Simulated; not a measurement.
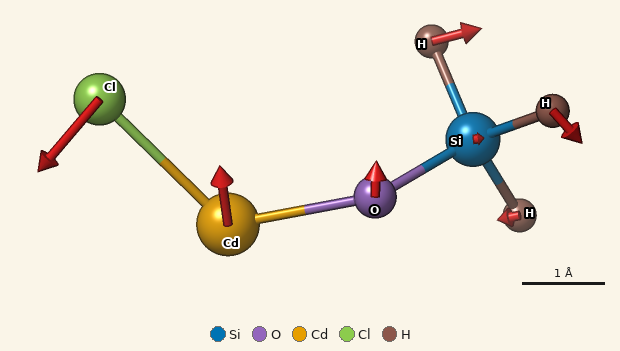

A relaxation of CdSiH3OCl. The starting structure is drawn; red arrows show the displacements, at their true length. The two geometries are superimposed by the best rigid fit.

The picture is a ball-and-stick view, seen from a free direction.

The start comes from GFN2-xTB.

The calculation used RKS PBE0-D4/def2-TZVP. (force threshold 0.005 eV/Å; at most 150 steps)

Q: Which element moves most?

A: Chlorine: up to 1.22 Å, against 0.85 Å for cadmium.

Q: Describe the change and its energy.

A: The Cl atom moves most after the best rigid fit: 1.22 Å. By element the largest moves are Cl 1.22 Å, Cd 0.85 Å, H 0.65 Å, O 0.46 Å, Si 0.15 Å. Some distances before and after: H–Si 1.462 → 1.487 Å, O–Si 1.607 → 1.627 Å, H–Si 1.477 → 1.493 Å, Cd–Cl 2.241 → 2.255 Å. Among the angles between lasting bonds that change: O–Cd–Cl 117.4° → 177.1°, Si–O–Cd 126.0° → 135.3°, O–Si–H 104.5° → 108.9°. The energy falls by 22.7 kcal/mol in 26 geometry steps. The largest force component goes from 1 to 0.0033 eV/Å. The forces were under the threshold at step 9 (counted from 0), but the run went on from there. Cost: 56 s on 4 threads of Arm Neoverse V2, on a shared host.
